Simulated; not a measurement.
```
Fe Co
1.0
     4.01338    0.00000    0.00000
    -2.00669    3.47569    0.00000
     0.00000    0.00000   12.22639
Fe Co
6 9
Direct
  0.66667 0.33333 0.13295
  0.33333 0.66667 0.46628
  0.00000 0.00000 0.79961
  0.00000 0.00000 0.20038
  0.66667 0.33333 0.53372
  0.33333 0.66667 0.86705
  0.33333 0.66667 0.26769
  0.00000 0.00000 0.60102
  0.66667 0.33333 0.93436
  0.00000 0.00000 0.00000
  0.66667 0.33333 0.33333
  0.33333 0.66667 0.66667
  0.33333 0.66667 0.06564
  0.00000 0.00000 0.39898
  0.66667 0.33333 0.73231
```

Space group R-3m; a structure generated by program, which may or may not match a known phase; spin-polarised.

Level of theory: DFT PBE, scalar-relativistic, plane waves, PAW.

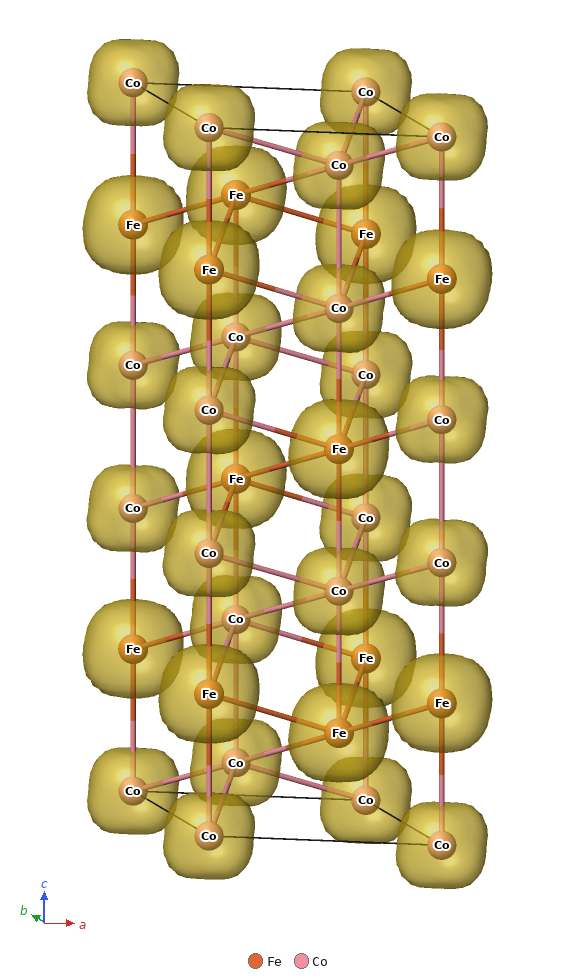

Fe2Co3. Isosurface of the spin density at +0.15 e/Å³ (yellow), seen slightly off an axis. Sticks mark near contacts.

The density is the valence pseudo-density of a PAW calculation; it isn't the true density close to the nuclei.

Q: Which atoms carry the moments, and with what signs?

A: The largest spin moments sit on Fe: +2.6 μB (×6); Co: +1.9 μB (×9) in one cell of 15 atoms: parallel main moments (a ferromagnetic arrangement) in this solution. The cell of the calculation (5 atoms) carries 10.5 μB of net spin moment.

The run behind this (5 atoms in its input, 2 SCF iterations) took 29 s of wall time on 4 threads of Intel Xeon 6975P-C (Granite Rapids), with a peak memory of 1.1 GiB. Launch command: `dft run input.yaml --threads 4 --pin off --max-ram 8192MiB --backend cpu --events-out ev --progress --plain --runs-dir out`. The host was shared, and the program was a development build.
